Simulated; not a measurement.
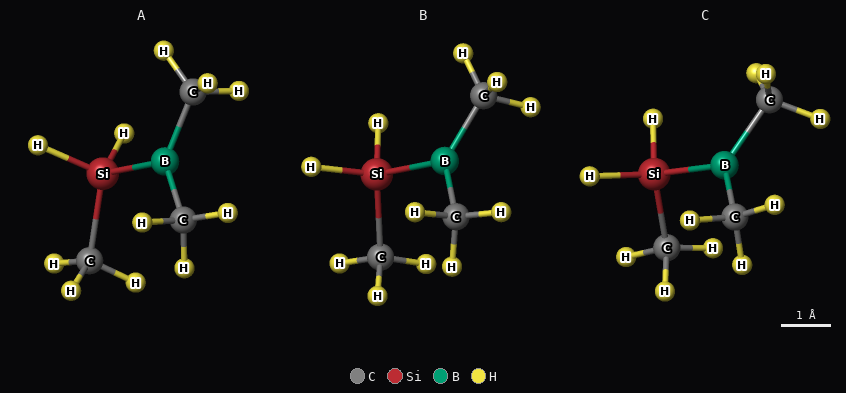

3 geometries from one relaxation of C3H11BSi, in shuffled order. A ball-and-stick model, seen from a free direction.

The run was meant to prepare an end point of a later path (torsion) calculation, from a guessed geometry; whether the relaxed structure still is that end point isn't judged here.

Computed with RKS PBE/def2-SVP. (no spin polarisation; force threshold 0.015 eV/Å; at most 40 steps)

> Put them in the order of the run, from the start to the converged end.

C, B, A. They are steps 0, 14, 30, at +60.6 kJ/mol, +1.74 kJ/mol relative to the last. The atom that moves furthest after the best rigid fit is an H atom (1.11 Å). By element the largest moves are H 1.11 Å, C 0.50 Å, Si 0.39 Å, B 0.12 Å. Near-neighbour distances that change, for instance: C–H 1.000 → 1.109 Å, C–Si 1.809 → 1.902 Å, B–Si 1.954 → 2.044 Å, B–C 1.644 → 1.572 Å. Among the angles between lasting bonds that change: B–C–H 106.3° → 114.6°, H–C–H 112.9° → 105.5°, C–Si–B 108.7° → 115.6°. Among other motions, groups turn about B–Si by about 40°, B–C by about 30°, B–C by about 25°. The energy falls by 60.6 kJ/mol in 26 accepted moves (30 points after the start). The largest force component goes from 5.9 to 0.012 eV/Å. The line search rejected the trial steps at points 2, 5, 13, 16 of the run, counted from 0. The forces were under the threshold at step 6 (counted from 0), but the run went on from there. The run took 82 s on 2 threads of Arm Neoverse V2, with other jobs on the host, peak memory 0.16 GiB.
